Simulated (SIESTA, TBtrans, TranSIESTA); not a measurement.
# Transport through 11 atomic layers of GaAs(001), As-terminated, between Pt(100) leads (relaxed at zero bias, lead layers held), part 3 of 4

Which level of theory is enough for the transmission of 11 atomic layers of GaAs(001), As-terminated, between Pt(100) leads (relaxed at zero bias, lead layers held)? The current runs along the third cell vector; the first and last atoms are layers of the leads.

SIESTA 5.4.2, TranSIESTA 5.4.2 and TBtrans 5.4.2; PBE, numerical atomic orbitals (DZP), PseudoDojo norm-conserving files converted to PSML; other levels are named step by step (the session's first sound run).

So far, conductance (G₀): step 5 (transmission at zero bias) 0.0633. Also open channels of the lead: step 5 4.12.

## (7) T(E) at 0 V, case periodic cell

This step: PBE, numerical atomic orbitals (DZP), PseudoDojo norm-conserving files converted to PSML; Hamiltonian of the periodic cell between leads' self-energies (TBtrans 5.4.2).

TBT.fdf reads:

```
TS.Voltage 0 eV
TBT.HS DEV.TSHS
%block TBT.k
  14 0 0 0.0
  0 14 0 0.0
  0 0 1 0.0
%endblock TBT.k
%block TBT.Contour.line
  from -0.62 eV to 0.62 eV
  delta 0.04 eV
  method mid-rule
%endblock TBT.Contour.line
TBT.T.Bulk true
TBT.DOS.Gf true
TBT.T.Eig 0
TBT.Elecs.Eta 0.0001 eV
%include DEV.fdf
```

On the command line:

```sh
$ OMP_NUM_THREADS=1 mpirun -n 4 tbtrans TBT.fdf > periodic.tbt0.out
```

What it wrote:

```text
[set-up: chosen lines alone; mixer, timer, moment and ruler lines and repeats of a warning are left out throughout]
                           *  WELCOME TO TBtrans  *
reinit: Reading from file TBT.fdf
reinit: System Label: DEV
tbt: Number of transport k-points = 100
tbt: Electronic temperature (reference)             =  300.0000 K
tbt: No applied bias
tbt:           >> Electrodes <<
tbt: >> Left
tbt:   Chemical shift                               =    0.000000 eV
tbt:   Electronic temperature                       =  300.000000 K
[...]
tbt:   Electronic temperature                       =  300.000000 K
tbt:   Electrode self-energy imaginary Eta          =  0.1000E-03 eV
ts:              >> TBtrans contour <<
 Left principal cell is perfect!
 Right principal cell is perfect!
Region (21): [A]-device
  [ 9 -- 29 ]
  [ 1 -- 8 ]
  [ 9 -- 14 ]
  [ 30 -- 37 ]
  [ 23 -- 29 ]
Region (4): [TRI] device region
tbt: [memory] sum of electrode and sparse: 15.511 MB
tbt: Estimated file size of DEV.TBT.nc: 8.229 MB
[...]
Currents (ensure entire Fermi function window):
Left -> Right, V [V] / I [A]:  0.00000     V /  0.00000     A
Left -> Right, V [V] / P [W]:  0.00000     V /  0.00000     W
```

It took 5.2 min on 4 MPI ranks of Arm Neoverse V1, shared host; peak memory 0.24 GiB.

One spin. Transmission against energy, zero at the Fermi level:

| energy (eV) | transmission |
| --- | --- |
| -0.600 | 0.0363 |
| -0.520 | 0.0354 |
| -0.400 | 0.0454 |
| -0.320 | 0.0455 |
| -0.240 | 0.0757 |
| -0.120 | 0.0551 |
| -0.040 | 0.0521 |
| 0.000 | 0.0717 |
| 0.040 | 0.0585 |
| 0.120 | 0.0722 |
| 0.160 | 0.0888 |
| 0.240 | 0.0680 |
| 0.320 | 0.0928 |
| 0.400 | 0.0552 |
| 0.520 | 0.0718 |
| 0.600 | 0.0904 |

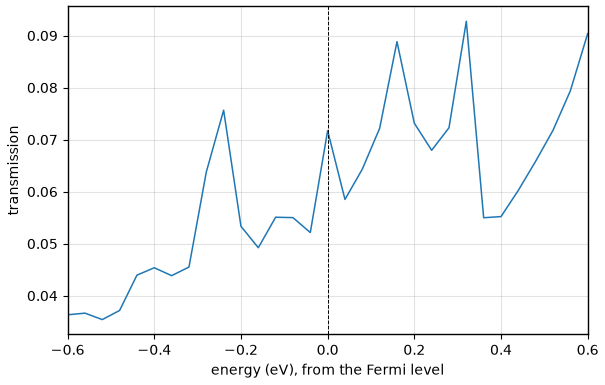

Transmission, plotted against energy.

The conductance is 0.0619 G0, 2.3 % under that of the case PBE, DZP. That is a thermal mean; T at the Fermi level itself gives 0.0717 G0, and T(E) is not smooth near it. Per area that is a resistance of 0.0329 Ω µm².

## (8) Self-consistent junction, 0 V, case basis SZP, periodic cell

This step: PBE, numerical atomic orbitals (SZP), PseudoDojo norm-conserving files converted to PSML; periodic run of the junction (SIESTA 5.4.2).

Changed here: basis SZP, periodic cell. A smaller basis is cheaper as a rule and a larger one more complete; the conductance shows what that is worth. The electrode was run again at this level first.

DEV.fdf reads:

```
SystemLabel DEV
NumberOfAtoms 37
NumberOfSpecies 3
%block ChemicalSpeciesLabel
  1 78 Pt
  2 33 As
  3 31 Ga
%endblock ChemicalSpeciesLabel
LatticeConstant 1.0 Ang
%block LatticeVectors
  3.970000 0.000000 0.000000
  0.000000 3.970000 0.000000
  0.000000 0.000000 41.950646
%endblock LatticeVectors
AtomicCoordinatesFormat Ang
%block AtomicCoordinatesAndAtomicSpecies
  0.000000 0.000000 0.992500 1
  1.985000 1.985000 0.992500 1
  1.985000 0.000000 2.977500 1
  0.000000 1.985000 2.977500 1
  0.000000 0.000000 4.962500 1
  1.985000 1.985000 4.962500 1
  1.985000 0.000000 6.947500 1
  0.000000 1.985000 6.947500 1
  -0.000000 -0.000000 8.948278 1
  1.985000 1.985000 8.887004 1
  1.985000 -0.000000 10.824431 1
  -0.000000 1.985000 11.021193 1
  0.000000 0.000000 12.560031 2
  1.985000 0.000000 14.147209 3
  1.985000 1.985000 15.603367 2
  0.000000 1.985000 17.070634 3
  -0.000000 -0.000000 18.523638 2
  1.985000 -0.000000 19.983209 3
  1.985000 1.985000 21.442776 2
  0.000000 1.985000 22.895649 3
  0.000000 0.000000 24.362992 2
  1.985000 -0.000000 25.819160 3
  1.985000 1.985000 27.406868 2
  1.985000 0.000000 29.146365 1
  -0.000000 1.985000 28.946256 1
  -0.000000 -0.000000 31.086350 1
  1.985000 1.985000 31.024187 1
  1.985000 -0.000000 33.015899 1
  0.000000 1.985000 33.044371 1
  0.000000 0.000000 35.003146 1
  1.985000 1.985000 35.003146 1
  1.985000 0.000000 36.988146 1
  0.000000 1.985000 36.988146 1
  0.000000 0.000000 38.973146 1
  1.985000 1.985000 38.973146 1
  1.985000 0.000000 40.958146 1
  0.000000 1.985000 40.958146 1
%endblock AtomicCoordinatesAndAtomicSpecies
XC.Functional GGA
XC.Authors PBE
PAO.BasisSize SZP
PAO.EnergyShift 0.01 Ry
PAO.SplitNorm 0.15
Mesh.Cutoff 300 Ry
ElectronicTemperature 300 K
Spin non-polarized
MaxSCFIterations 200
SCF.MustConverge true
SCF.DM.Tolerance 0.0001
SCF.H.Tolerance 0.001 eV
SCF.Mixer.Method Pulay
SCF.Mixer.Weight 0.05
SCF.Mixer.History 10
WriteMullikenPop 1
%block kgrid.MonkhorstPack
  8 0 0 0.0
  0 8 0 0.0
  0 0 2 0.0
%endblock kgrid.MonkhorstPack
%block TS.Elecs
  Left
  Right
%endblock TS.Elecs
%block TS.Elec.Left
  HS ELEC.TSHS
  DM-init bulk
  chemical-potential Left
  semi-inf-direction -A3
  electrode-position 1
  bulk true
  Eta 0.0001 eV
  Out-of-core true
  tbt.Out-of-core false
%endblock TS.Elec.Left
%block TS.Elec.Right
  HS ELEC.TSHS
  DM-init bulk
  chemical-potential Right
  semi-inf-direction +A3
  electrode-position end -1
  bulk true
  Eta 0.0001 eV
  Out-of-core true
  tbt.Out-of-core false
%endblock TS.Elec.Right
%block TS.ChemPots
  Left
  Right
%endblock TS.ChemPots
%block TS.ChemPot.Left
  mu V/2
  contour.eq
    begin
      C-Left
      T-Left
    end
%endblock TS.ChemPot.Left
%block TS.Contour.C-Left
  part circle
  from -120.0 eV + V/2 to -10 kT + V/2
  points 40
  method g-legendre
%endblock TS.Contour.C-Left
%block TS.Contour.T-Left
  part tail
  from prev to inf
  points 10
  method g-fermi
%endblock TS.Contour.T-Left
%block TS.ChemPot.Right
  mu -V/2
  contour.eq
    begin
      C-Right
      T-Right
    end
%endblock TS.ChemPot.Right
%block TS.Contour.C-Right
  part circle
  from -120.0 eV - V/2 to -10 kT - V/2
  points 40
  method g-legendre
%endblock TS.Contour.C-Right
%block TS.Contour.T-Right
  part tail
  from prev to inf
  points 10
  method g-fermi
%endblock TS.Contour.T-Right
TS.Elecs.Neglect.Principal true
TS.Contours.Eq.Pole 2.5 eV
%block TS.Contours.nEq
  neq
%endblock TS.Contours.nEq
%block TS.Contour.nEq.neq
  part line
  from -|V|/2 - 5 kT to |V|/2 + 5 kT
  delta 0.02 eV
  method mid-rule
%endblock TS.Contour.nEq.neq
Diag.ParallelOverK true
SaveElectrostaticPotential true
DM.UseSaveDM true
SolutionMethod diagon
TS.HS.Save true
```

On the command line:

```sh
$ OMP_NUM_THREADS=1 mpirun -n 4 siesta DEV.fdf > szp.scf0.out
```

What it wrote:

```text
[...]
initatomlists: Number of atoms, orbitals, and projectors:     37   492  1030
siesta: k-grid: Number of k-points = 77
Attempting to read DM from file... Failed...
InitMesh: MESH = 48 x 48 x 450 = 1036800
[...]
iscf     Eharris(eV)        E_KS(eV)     FreeEng(eV)     dDmax    Ef(eV) dHmax(eV)
[...]
scf:   34  -120069.920688  -120069.920690  -120070.037672  0.000016 -2.710264  0.002049
   scf:   35  -120069.920689  -120069.920689  -120070.037673  0.000011 -2.710252  0.001127
   scf:   36  -120069.920682  -120069.920686  -120070.037673  0.000028 -2.710281  0.001334
   scf:   37  -120069.920679  -120069.920682  -120070.037673  0.000018 -2.710295  0.000891
[...]
SCF Convergence by DM+H criterion
max |DM_out - DM_in|         :     0.0000180571
max |H_out - H_in|      (eV) :     0.0008909604
SCF cycle converged after 37 iterations
siesta:         Total = -120069.920682
siesta:         Fermi =      -2.710295
Job completed
```

Elapsed: 7.1 min, on 4 MPI ranks; peak memory 1.4 GiB.

Counted from each run's Fermi level, the end layer's on-site energies lie 0.0061 eV from those of the bulk electrode, a small step on average. The largest force on an atom between the electrode layers is 0.40 eV/Å.

## (9) Transmission at zero bias, case basis SZP, periodic cell

This step: PBE, numerical atomic orbitals (SZP), PseudoDojo norm-conserving files converted to PSML; Hamiltonian of the periodic cell between leads' self-energies (TBtrans 5.4.2).

TBT.fdf is that of step 7.

On the command line:

```sh
$ OMP_NUM_THREADS=1 mpirun -n 4 tbtrans TBT.fdf > szp.tbt0.out
```

What it wrote:

```text
[set-up: chosen lines alone; mixer, timer, moment and ruler lines and repeats of a warning are left out throughout]
                           *  WELCOME TO TBtrans  *
reinit: Reading from file TBT.fdf
reinit: System Label: DEV
tbt: Number of transport k-points = 100
tbt: Electronic temperature (reference)             =  300.0000 K
tbt: No applied bias
tbt:           >> Electrodes <<
tbt: >> Left
tbt:   Chemical shift                               =    0.000000 eV
tbt:   Electronic temperature                       =  300.000000 K
[...]
tbt:   Electronic temperature                       =  300.000000 K
tbt:   Electrode self-energy imaginary Eta          =  0.1000E-03 eV
ts:              >> TBtrans contour <<
 Left principal cell is perfect!
 Right principal cell is perfect!
Region (21): [A]-device
  [ 9 -- 29 ]
  [ 1 -- 8 ]
  [ 9 -- 14 ]
  [ 30 -- 37 ]
  [ 23 -- 29 ]
Region (4): [TRI] device region
tbt: [memory] sum of electrode and sparse: 9.521 MB
tbt: Estimated file size of DEV.TBT.nc: 5.863 MB
[...]
Currents (ensure entire Fermi function window):
Left -> Right, V [V] / I [A]:  0.00000     V /  0.00000     A
Left -> Right, V [V] / P [W]:  0.00000     V /  0.00000     W
```

Elapsed: 1.8 min, on 4 MPI ranks; peak memory 0.22 GiB.

One spin. Table of transmission by energy, zero at the Fermi level:

| energy (eV) | transmission |
| --- | --- |
| -0.600 | 0.0355 |
| -0.520 | 0.0366 |
| -0.440 | 0.0429 |
| -0.400 | 0.0442 |
| -0.320 | 0.0441 |
| -0.240 | 0.0730 |
| -0.160 | 0.0473 |
| -0.120 | 0.0535 |
| -0.040 | 0.0507 |
| 0.000 | 0.0717 |
| 0.040 | 0.0540 |
| 0.120 | 0.0685 |
| 0.160 | 0.0843 |
| 0.240 | 0.0614 |
| 0.320 | 0.0836 |
| 0.400 | 0.0474 |
| 0.440 | 0.0511 |
| 0.520 | 0.0617 |
| 0.600 | 0.0725 |

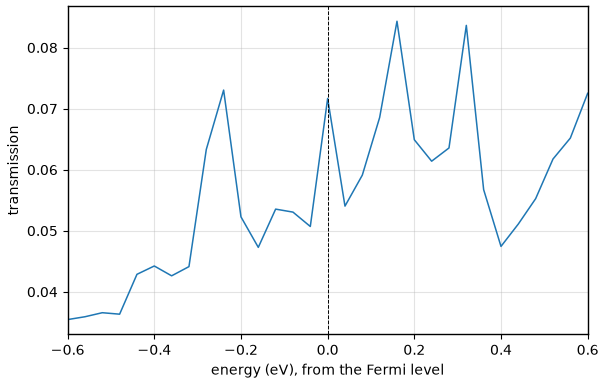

Transmission against energy.

The conductance is 0.0598 G0, 5.6 % under that of the case PBE, DZP. That is a thermal mean; T at the Fermi level itself gives 0.0717 G0, and T(E) is not smooth near it. Per area that is a resistance of 0.0340 Ω µm².

## (10) The junction at zero bias, case functional LDA, periodic cell

This step: LDA, numerical atomic orbitals (DZP), PseudoDojo norm-conserving files converted to PSML; periodic run of the junction (SIESTA 5.4.2).

Changed here: functional LDA, periodic cell. The functional moves the levels of the channel against the Fermi level. The electrode was run again at this level first.

Changes to DEV.fdf since step 8:

```diff
@@ -54,5 +54,5 @@
 %endblock AtomicCoordinatesAndAtomicSpecies
-XC.Functional GGA
-XC.Authors PBE
-PAO.BasisSize SZP
+XC.Functional LDA
+XC.Authors PW92
+PAO.BasisSize DZP
 PAO.EnergyShift 0.01 Ry
@@ -87,3 +87,3 @@
   Eta 0.0001 eV
-  Out-of-core true
+  Out-of-core false
   tbt.Out-of-core false
@@ -98,3 +98,3 @@
   Eta 0.0001 eV
-  Out-of-core true
+  Out-of-core false
   tbt.Out-of-core false
```

On the command line:

```sh
$ OMP_NUM_THREADS=1 mpirun -n 4 siesta DEV.fdf > lda.scf0.out
```

What it wrote:

```text
[...]
initatomlists: Number of atoms, orbitals, and projectors:     37   692  1030
siesta: k-grid: Number of k-points = 77
Attempting to read DM from file... Failed...
InitMesh: MESH = 48 x 48 x 450 = 1036800
[...]
iscf     Eharris(eV)        E_KS(eV)     FreeEng(eV)     dDmax    Ef(eV) dHmax(eV)
[...]
scf:   35  -120112.528141  -120112.528151  -120112.644477  0.000051 -2.960417  0.002055
   scf:   36  -120112.528141  -120112.528146  -120112.644477  0.000025 -2.960481  0.001593
   scf:   37  -120112.528141  -120112.528143  -120112.644477  0.000021 -2.960491  0.001626
   scf:   38  -120112.528143  -120112.528143  -120112.644477  0.000034 -2.960483  0.000830
[...]
SCF Convergence by DM+H criterion
max |DM_out - DM_in|         :     0.0000340622
max |H_out - H_in|      (eV) :     0.0008299399
SCF cycle converged after 38 iterations
siesta:         Total = -120112.528143
siesta:         Fermi =      -2.960483
Job completed
```

Run time: 18 min. Hardware: 4 MPI ranks; peak memory 1.7 GiB.

Counted from each run's Fermi level, the end layer's on-site energies lie 0.0043 eV from those of the bulk electrode, a small step on average. The largest force on an atom between the electrode layers is 0.36 eV/Å.

## (11) Transmission at zero bias, case functional LDA, periodic cell

This step: LDA, numerical atomic orbitals (DZP), PseudoDojo norm-conserving files converted to PSML; Hamiltonian of the periodic cell between leads' self-energies (TBtrans 5.4.2).

TBT.fdf is that of step 9.

On the command line:

```sh
$ OMP_NUM_THREADS=1 mpirun -n 4 tbtrans TBT.fdf > lda.tbt0.out
```

What it wrote:

```text
[set-up: chosen lines alone; mixer, timer, moment and ruler lines and repeats of a warning are left out throughout]
                           *  WELCOME TO TBtrans  *
reinit: Reading from file TBT.fdf
reinit: System Label: DEV
tbt: Number of transport k-points = 100
tbt: Electronic temperature (reference)             =  300.0000 K
tbt: No applied bias
tbt:           >> Electrodes <<
tbt: >> Left
tbt:   Chemical shift                               =    0.000000 eV
tbt:   Electronic temperature                       =  300.000000 K
[...]
tbt:   Electronic temperature                       =  300.000000 K
tbt:   Electrode self-energy imaginary Eta          =  0.1000E-03 eV
ts:              >> TBtrans contour <<
 Left principal cell is perfect!
 Right principal cell is perfect!
Region (21): [A]-device
  [ 9 -- 29 ]
  [ 1 -- 8 ]
  [ 9 -- 14 ]
  [ 30 -- 37 ]
  [ 23 -- 29 ]
Region (4): [TRI] device region
tbt: [memory] sum of electrode and sparse: 15.491 MB
tbt: Estimated file size of DEV.TBT.nc: 8.229 MB
[...]
Currents (ensure entire Fermi function window):
Left -> Right, V [V] / I [A]:  0.00000     V /  0.00000     A
Left -> Right, V [V] / P [W]:  0.00000     V /  0.00000     W
```

Elapsed: 5.1 min, on 4 MPI ranks; peak memory 0.24 GiB.

One spin. The transmission by energy, zero at the Fermi level:

| energy (eV) | transmission |
| --- | --- |
| -0.600 | 0.0440 |
| -0.520 | 0.0451 |
| -0.440 | 0.0528 |
| -0.400 | 0.0554 |
| -0.320 | 0.0578 |
| -0.240 | 0.0930 |
| -0.160 | 0.0615 |
| -0.120 | 0.0675 |
| -0.040 | 0.0682 |
| 0.000 | 0.0898 |
| 0.040 | 0.0746 |
| 0.120 | 0.0932 |
| 0.160 | 0.106 |
| 0.240 | 0.0847 |
| 0.320 | 0.119 |
| 0.400 | 0.0715 |
| 0.440 | 0.0794 |
| 0.520 | 0.0939 |
| 0.600 | 0.115 |

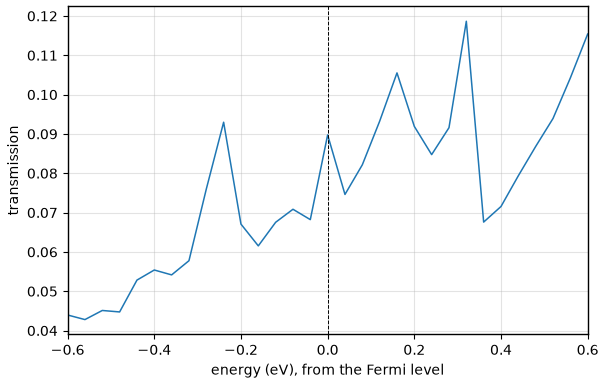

Transmission, plotted against energy.

The conductance is 0.0788 G0, 24 % over that of the case PBE, DZP. That is a thermal mean; T at the Fermi level itself gives 0.0898 G0, and T(E) is not smooth near it. Per area that is a resistance of 0.0258 Ω µm².

## (12) Self-consistent junction, 0 V (run 2)

This step: PBE, numerical atomic orbitals (DZP), PseudoDojo norm-conserving files converted to PSML; periodic run of the junction (SIESTA 5.4.2).

 The transverse mesh named in this case acts in the transmission step alone.

Changes to DEV.fdf since step 10:

```diff
@@ -54,4 +54,4 @@
 %endblock AtomicCoordinatesAndAtomicSpecies
-XC.Functional LDA
-XC.Authors PW92
+XC.Functional GGA
+XC.Authors PBE
 PAO.BasisSize DZP
```

On the command line:

```sh
$ OMP_NUM_THREADS=1 mpirun -n 4 siesta DEV.fdf > dense.scf0.out
```

What it wrote:

```text
[...]
initatomlists: Number of atoms, orbitals, and projectors:     37   692  1030
siesta: k-grid: Number of k-points = 77
Attempting to read DM from file... Failed...
InitMesh: MESH = 48 x 48 x 450 = 1036800
[...]
iscf     Eharris(eV)        E_KS(eV)     FreeEng(eV)     dDmax    Ef(eV) dHmax(eV)
[...]
scf:   37  -120076.987343  -120076.987345  -120077.102035  0.000009 -2.629183  0.001341
   scf:   38  -120076.987344  -120076.987345  -120077.102035  0.000008 -2.629174  0.001259
   scf:   39  -120076.987342  -120076.987343  -120077.102035  0.000010 -2.629180  0.001371
   scf:   40  -120076.987334  -120076.987339  -120077.102035  0.000023 -2.629196  0.000632
[...]
SCF Convergence by DM+H criterion
max |DM_out - DM_in|         :     0.0000227828
max |H_out - H_in|      (eV) :     0.0006322305
SCF cycle converged after 40 iterations
siesta:         Total = -120076.987339
siesta:         Fermi =      -2.629196
Job completed
```

Elapsed: 19 min, on 4 MPI ranks; peak memory 1.7 GiB.

Counted from each run's Fermi level, the end layer's on-site energies lie 0.0042 eV from those of the bulk electrode, a small step on average.

(Continued in part 4 of 4.)

[Logs are printed without paths, hosts, clocks, repeated set-up lines and the standing remarks that a program may print on its own settings, such as how far it seeks lower states.]

[Hosts, paths, dates, database ids (printed as entryN), source tags and the programs' standing remarks are cut or masked in the printed files.]

[The hand estimate by Mott's formula is printed only where it lies within 25 % of the full integral.]
